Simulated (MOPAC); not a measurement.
# Al2Si2H5SCl (SMILES [AlH2][Si]1(Cl)[SiH2][AlH][S]1): a chain of runs

We compute a structure relaxation (singlet Al2Si2H5SCl, PM6-DH2), then a structure relaxation (singlet Al2Si2H5SCl, PM6-DH2), then a calculation of the kind “saddle” (singlet Al2Si2H5SCl, PM6-DH2), then a saddle-point search (singlet Al2Si2H5SCl, PM6-DH2) of Al2ClH5SSi2. 

The results are computed with MOPAC 23.2.5.

5 further runs of the same task are left out: 4 that didn't finish, 1 set aside as unsound or not needed.

## (1) The structure to begin with

The species is Al2Si2H5SCl (11 atoms), meant as a singlet with charge 0. As SMILES, `[AlH2][Si]1(Cl)[SiH2][AlH][S]1`. Geometry: a rough force-field guess. The run starts from this shape.

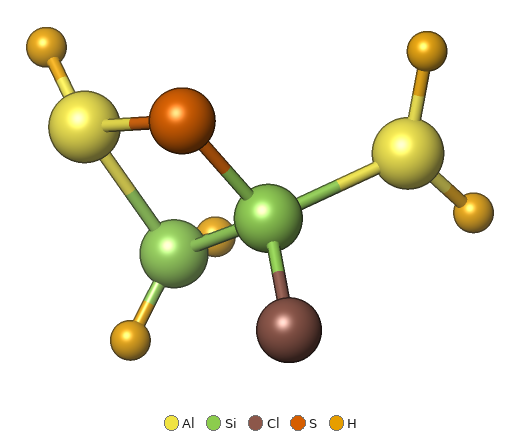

The structure, seen from a chosen angle (aluminium yellow, silicon green, chlorine brown, sulfur orange, hydrogen amber).

## (2) A geometry optimisation at PM6-DH2 (run 1)

Input file run.mop:

```
PM6-DH2 SINGLET GNORM=0.2 CYCLES=200 AUX(PRECISION=9) THREADS=1
Al2ClH5SSi2, PM6-DH2
[AlH2][Si]1(Cl)[SiH2][AlH][S]1
Al 0.109300 1 -2.123100 1 1.230100 1
Si 0.962100 1 -0.273600 1 0.003200 1
Cl 2.943200 1 0.095600 1 0.445800 1
Si -0.169900 1 1.558800 1 0.203200 1
Al -0.877600 1 1.179800 1 -2.059800 1
S 0.684300 1 -0.498000 1 -2.106100 1
H 0.046000 1 -2.022000 1 2.817500 1
H -0.483300 1 -3.328300 1 0.434500 1
H -1.340400 1 1.408600 1 1.211500 1
H 0.582300 1 2.754200 1 0.405900 1
H -2.390700 1 1.190900 1 -2.565300 1
```

Started as:

```
mopac run.mop
```

run.out:

```text
MOPAC v23.2.5
PM6-DH2 CALCULATION RESULTS
[...]
 *  GNORM      - EXIT WHEN GRADIENT NORM DROPS BELOW 0.200
[...]
           Empirical Formula: H5 Al2 Si2 Cl S  =    11 atoms
      MOLECULAR POINT GROUP   :   C1
[...]
          *                 WARNING                   *
          *                                           *
[...]
          *              END OF WARNING               *
          *                                           *
[...]
 CYCLE:     1 TIME:   0.031 TIME LEFT:  2.00D  GRAD.:   255.451 HEAT: -95.78208
[...]
 CYCLE:    71 TIME:   0.016 TIME LEFT:  2.00D  GRAD.:     0.145 HEAT: -255.6464
[...]
     SCF FIELD WAS ACHIEVED
[...]
          FINAL HEAT OF FORMATION =       -255.64636 KCAL/MOL =   -1069.62437 KJ/MOL
          COSMO AREA              =        175.46 SQUARE ANGSTROMS
          COSMO VOLUME            =        192.10 CUBIC ANGSTROMS
          GRADIENT NORM           =          0.14490          =       0.04369 PER ATOM
          IONIZATION POTENTIAL    =          8.187819 EV
          HOMO LUMO ENERGIES (EV) =         -8.188 -1.779
          NO. OF FILLED LEVELS    =         16
          MOLECULAR WEIGHT        =        182.6866         POINT GROUP:  C1
[...]
 DIPOLE           X         Y         Z       TOTAL
 POINT-CHG.    -4.916     0.689     4.122     6.452
 HYBRID         2.938    -1.327    -2.070     3.831
 SUM           -1.977    -0.638     2.052     2.920
[...]
 * JOB ENDED NORMALLY *
[...]
```

Run time: 1.5 s. Hardware: 1 thread of Arm Neoverse N1, shared host.

Steps, from the record of the run:

| step | energy from the first frame kept (eV) | largest force (eV/Å) |
| --- | --- | --- |
| 0 | 0.0000 | 6.6990 |
| 3 | -2.8228 | 2.9585 |
| 6 | -3.4343 | 1.2330 |
| 9 | -3.7289 | 0.7490 |
| 12 | -3.8164 | 0.2205 |
| 15 | -3.8953 | 0.3061 |
| 18 | -3.9719 | 0.3650 |
| 21 | -4.1265 | 0.8466 |
| 24 | -4.4720 | 1.0294 |
| 27 | -5.1091 | 2.0613 |
| 30 | -5.5193 | 0.7185 |
| 33 | -6.4899 | 1.6196 |
| 36 | -6.7982 | 0.7582 |
| 39 | -6.8593 | 0.2671 |
| 42 | -6.8881 | 0.1428 |
| 45 | -6.9048 | 0.1991 |
| 48 | -6.9236 | 0.1612 |
| 51 | -6.9294 | 0.0816 |
| 54 | -6.9312 | 0.0363 |
| 57 | -6.9316 | 0.0196 |
| 60 | -6.9320 | 0.0198 |
| 63 | -6.9322 | 0.0147 |
| 66 | -6.9323 | 0.0318 |
| 69 | -6.9324 | 0.0041 |
| 70 | -6.9324 | 0.0025 |

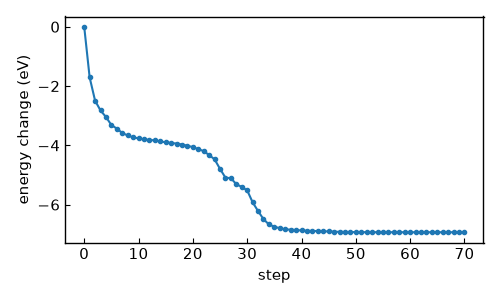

Energy along the run.

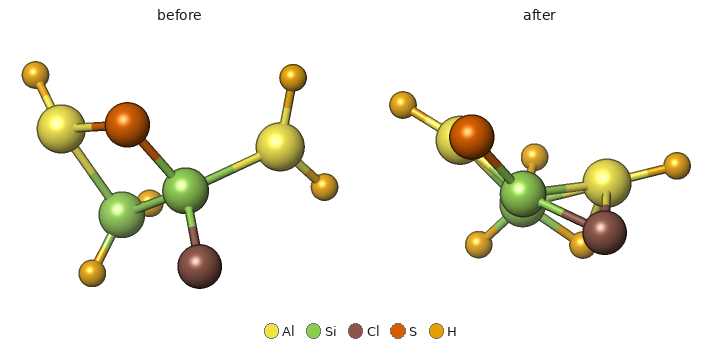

Before and after, at one scale.

After the run. Bond lengths: Al1–Si2 2.069 Å, Al1–Cl3 2.373 Å, Si2–Cl3 2.272 Å, Al1–Si4 2.103 Å, Si2–Si4 1.909 Å, Si2–Al5 2.047 Å, Si4–Al5 2.143 Å, Si2–S6 2.116 Å, Al5–S6 2.303 Å, Si4–H7 1.630 Å, Al1–H8 1.575 Å, Si4–H9 1.519 Å, Si4–H10 1.484 Å, Al5–H11 1.580 Å. Some angles: Al1–Si2–Cl3 66.1°, Al1–Si2–Si4 63.7°, Al1–Si2–Al5 107.5°, Al1–Si2–S6 133.0°, Cl3–Si2–Si4 117.9°, Cl3–Si2–Al5 166.7°, Cl3–Si2–S6 108.0°, Si4–Si2–Al5 65.5°, Si4–Si2–S6 132.7°, Al5–Si2–S6 67.2°.

## (3) Base: a geometry optimisation at PM6-DH2 (run 2)

Input file al2clh5ssi2.mop:

```
PM6-DH2 GNORM=0.2 CYCLES=200 AUX(PRECISION=9) THREADS=1
Al2ClH5SSi2 charge 0

Al     0.109300 +1    -2.123100 +1     1.230100 +1
Si     0.962100 +1    -0.273600 +1     0.003200 +1
Cl     2.943200 +1     0.095600 +1     0.445800 +1
Si    -0.169900 +1     1.558800 +1     0.203200 +1
Al    -0.877600 +1     1.179800 +1    -2.059800 +1
S      0.684300 +1    -0.498000 +1    -2.106100 +1
H      0.046000 +1    -2.022000 +1     2.817500 +1
H     -0.483300 +1    -3.328300 +1     0.434500 +1
H     -1.340400 +1     1.408600 +1     1.211500 +1
H      0.582300 +1     2.754200 +1     0.405900 +1
H     -0.931288 +1     1.746822 +1     0.911167 +1
```

Started as:

```
mopac al2clh5ssi2.mop
```

al2clh5ssi2.out:

```text
MOPAC v23.2.5
PM6-DH2 CALCULATION RESULTS
[...]
 *  GNORM      - EXIT WHEN GRADIENT NORM DROPS BELOW 0.200
[...]
           Empirical Formula: H5 Al2 Si2 Cl S  =    11 atoms
      MOLECULAR POINT GROUP   :   C1
[...]
          *                 WARNING                   *
          *                                           *
[...]
          *              END OF WARNING               *
          *                                           *
[...]
 CYCLE:     1 TIME:   0.035 TIME LEFT:  2.00D  GRAD.:   680.937 HEAT:  49.60689
[...]
 CYCLE:    94 TIME:   0.016 TIME LEFT:  2.00D  GRAD.:     0.194 HEAT: -337.5795
[...]
     SCF FIELD WAS ACHIEVED
[...]
          FINAL HEAT OF FORMATION =       -337.57955 KCAL/MOL =   -1412.43282 KJ/MOL
          COSMO AREA              =        203.32 SQUARE ANGSTROMS
          COSMO VOLUME            =        210.35 CUBIC ANGSTROMS
          GRADIENT NORM           =          0.19377          =       0.05842 PER ATOM
          IONIZATION POTENTIAL    =          8.742586 EV
          HOMO LUMO ENERGIES (EV) =         -8.743 -1.761
          NO. OF FILLED LEVELS    =         16
          MOLECULAR WEIGHT        =        182.6866         POINT GROUP:  C1
[...]
 DIPOLE           X         Y         Z       TOTAL
 POINT-CHG.    -0.830     4.708     2.096     5.220
 HYBRID         0.751    -1.132    -1.973     2.395
 SUM           -0.079     3.577     0.123     3.580
[...]
 * JOB ENDED NORMALLY *
[...]
```

It took 2 s on 1 thread of Arm Neoverse N1, shared host.

Steps, from the record of the run:

| step | energy from the first frame kept (eV) | largest force (eV/Å) |
| --- | --- | --- |
| 0 | 0.0000 | 18.9285 |
| 4 | -8.7916 | 2.5240 |
| 8 | -10.7090 | 2.7579 |
| 12 | -12.1561 | 1.0619 |
| 16 | -12.9234 | 1.1090 |
| 20 | -13.3555 | 0.6672 |
| 24 | -13.9154 | 0.8223 |
| 28 | -14.3158 | 1.7861 |
| 32 | -14.8281 | 1.0805 |
| 36 | -15.1357 | 0.4234 |
| 40 | -15.2948 | 0.4147 |
| 44 | -15.6103 | 1.0550 |
| 48 | -16.0126 | 1.0376 |
| 52 | -16.2347 | 0.4616 |
| 56 | -16.4453 | 0.3802 |
| 60 | -16.6031 | 0.5597 |
| 64 | -16.6932 | 0.2122 |
| 68 | -16.7200 | 0.2055 |
| 72 | -16.7457 | 0.3585 |
| 76 | -16.7789 | 0.1996 |
| 80 | -16.7892 | 0.0435 |
| 84 | -16.7898 | 0.0171 |
| 88 | -16.7899 | 0.0086 |
| 92 | -16.7900 | 0.0058 |
| 93 | -16.7900 | 0.0047 |

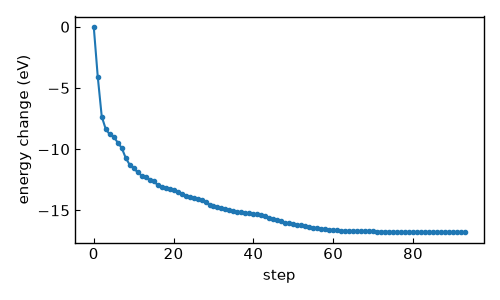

Energy along the run.

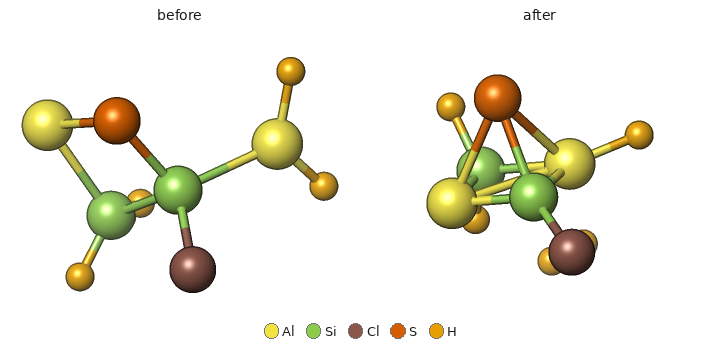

Before and after, at one scale.

After the run. Bond lengths: Al1–Si2 2.050 Å, Si2–Cl3 2.033 Å, Al1–Si4 2.109 Å, Si2–Al5 1.959 Å, Si4–Al5 2.031 Å, Si2–S6 2.174 Å, Si4–H7 1.511 Å, Al1–H8 1.590 Å, Si4–H10 1.515 Å, H9–H11 0.764 Å. Some angles: Al1–Si2–Cl3 133.0°, Al1–Si2–Al5 83.9°, Al1–Si2–S6 76.7°, Cl3–Si2–Al5 131.7°, Cl3–Si2–S6 134.1°, Al5–Si2–S6 75.2°, Si2–Al1–Si4 95.0°, Al1–Si4–Al5 80.7°, Si2–Al5–Si4 100.4°, Si2–Al1–H8 129.3°.

## (4) A calculation of the kind “saddle” at PM6-DH2 (run 3)

Input file calc.mop:

```
BAR=0.05 SADDLE XYZ PM6-DH2 AUX(PRECISION=9) THREADS=1


Al     0.306286    -1.026204     1.070673
Si     0.941906     0.152716    -0.506176
Cl     2.608839    -1.019786     0.497349
Si    -0.425920     0.888644     0.603407
Al    -0.724603     0.778672    -1.515865
S      1.074055    -0.175011    -2.592837
H     -0.011839     0.578129     2.148666
H      0.164719    -2.315754     1.963686
H     -1.863356     0.443515     0.810670
H     -0.598514     2.345259     0.825568
H     -1.844987     1.433112    -2.418215

Al    -0.065790    -0.767224     0.596360
Si     1.641218    -0.377470    -0.469599
Cl     3.609355    -0.750155    -0.121481
Si    -1.055933     1.000159     0.009872
Al     0.695173     1.259168    -0.985047
S      0.229110    -1.008879    -1.997016
H     -1.354515     2.037431     1.067623
H     -0.475260    -2.078422     1.396906
H     -2.772210     1.510600     4.170880
H     -2.249990     0.797830    -0.899889
H     -2.797672     2.260575     4.028822
```

Started as:

```
mopac calc.mop
```

calc.out:

```text
MOPAC v23.2.5
PM6-DH2 CALCULATION RESULTS
[...]
           Empirical Formula: H5 Al2 Si2 Cl S  =    11 atoms
      MOLECULAR POINT GROUP   :   C1
[...]
          *                 WARNING                   *
          *                                           *
[...]
          *              END OF WARNING               *
          *                                           *
[...]
 GRADIENT NORM       0.192699
[...]
 GRADIENT NORM       8.392374
[...]
          GRADIENT NORM           =          9.96169          =       3.00356 PER ATOM
[...]
          NO. OF FILLED LEVELS    =         16
[...]
     SCF FIELD WAS ACHIEVED
[...]
          FINAL HEAT OF FORMATION =       -239.41743 KCAL/MOL =   -1001.72255 KJ/MOL
          COSMO AREA              =        174.29 SQUARE ANGSTROMS
          COSMO VOLUME            =        189.68 CUBIC ANGSTROMS
          GRADIENT NORM           =          8.45497          =       2.54927 PER ATOM
          IONIZATION POTENTIAL    =          8.053100 EV
          HOMO LUMO ENERGIES (EV) =         -8.053 -1.665
          NO. OF FILLED LEVELS    =         16
          MOLECULAR WEIGHT        =        182.6866         POINT GROUP:  C1
[...]
 DIPOLE           X         Y         Z       TOTAL
 POINT-CHG.    -4.108     1.780     5.589     7.161
 HYBRID         1.310    -1.703    -3.521     4.125
 SUM           -2.798     0.077     2.068     3.480
[...]
 * JOB ENDED NORMALLY *
[...]
```

Wall time 11 s (1 thread of Arm Neoverse N1, shared host).

## (5) Base: a transition-state search at PM6-DH2 (run 4)

Input file input.mop:

```
PM6-DH2 TS GNORM=0.1 CYCLES=150 THREADS=1 AUX(PRECISION=6)
Al2ClH5SSi2

Al     0.370452 +1    -0.624740 +1     1.561542 +1
Si     0.199100 +1    -0.042958 +1    -0.382266 +1
Cl     2.195631 +1    -0.676677 +1    -0.347507 +1
Si    -0.801547 +1     1.000620 +1     0.984315 +1
Al    -1.681175 +1     0.497184 +1    -0.729808 +1
S     -0.681461 +1    -0.528020 +1    -2.398499 +1
H      0.198062 +1     1.055534 +1     2.326242 +1
H      0.922310 +1    -1.719024 +1     2.557835 +1
H     -1.902087 +1     0.589018 +1     1.939217 +1
H     -0.684269 +1     2.467833 +1     1.137575 +1
H     -2.370485 +1     1.709100 +1     0.418063 +1
```

Started as:

```
mopac input.mop
```

input.out:

```text
MOPAC v23.2.5
PM6-DH2 CALCULATION RESULTS

 *  PM6-DH2    - CORRECT DISPERSION AND HYDROGEN BOND TERMS USING PM6-DH2
 *  TS         - USE EF ROUTINE FOR TS SEARCH
 *  THREADS=1  - MULTI-THREADING NOT USED
 *  CYCLES=    - DO A MAXIMUM OF 150 STEPS
 *  GNORM      - EXIT WHEN GRADIENT NORM DROPS BELOW 0.100
 *  AUX        - OUTPUT AUXILIARY INFORMATION
PM6-DH2 TS GNORM=0.1 CYCLES=150 THREADS=1 AUX(PRECISION=6)
 Al2ClH5SSi2

[... 29 lines left out ...]
          *                 WARNING                   *
[... 8 lines left out ...]
          *              END OF WARNING               *
[... 43 lines left out ...]
          in FORMD

 *                                                                            *
 *     Error and normal termination messages reported in this calculation     *
 *                                                                            *
 * in FORMD                                                                   *
 * JOB ENDED NORMALLY                                                         *
 *                                                                            *

 TOTAL JOB TIME:             1.34 SECONDS

 == MOPAC DONE ==
```

Wall time 1.6 s (1 thread of Arm Neoverse N1, shared host).

The iterations ended before the threshold was met.

## (6) Results

| quantity | value |
| --- | --- |
| run 1, PM6-DH2: dipole moment | 2.92 D |
| run 1, PM6-DH2: HOMO energy | -8.19 eV |
| run 1, PM6-DH2: LUMO energy | -1.78 eV |
| run 1, PM6-DH2: HOMO–LUMO gap | 6.41 eV |
| run 1, PM6-DH2: heat of formation | -255.6 kcal/mol |
| base, run 2: dipole moment | 3.58 D |
| base, run 2: HOMO energy | -8.74 eV |
| base, run 2: LUMO energy | -1.76 eV |
| base, run 2: HOMO–LUMO gap | 6.98 eV |
| base, run 2: heat of formation | -337.6 kcal/mol |
| run 3, PM6-DH2: dipole moment | 3.48 D |
| run 3, PM6-DH2: HOMO energy | -8.05 eV |
| run 3, PM6-DH2: LUMO energy | -1.67 eV |
| run 3, PM6-DH2: HOMO–LUMO gap | 6.39 eV |
| run 3, PM6-DH2: heat of formation | -239.4 kcal/mol |
| run 3, PM6-DH2: largest force on an atom | 0.183 eV/Å |
| base, run 4 | no result (not converged) |

The optimisation (run 1, PM6-DH2) took 70 steps and changed the energy by -6.932 eV. Bonds broke or formed on the way. The optimisation (base, run 2) took 93 steps and changed the energy by -16.790 eV. Bonds broke or formed on the way. 1 of the 4 runs did not end normally.
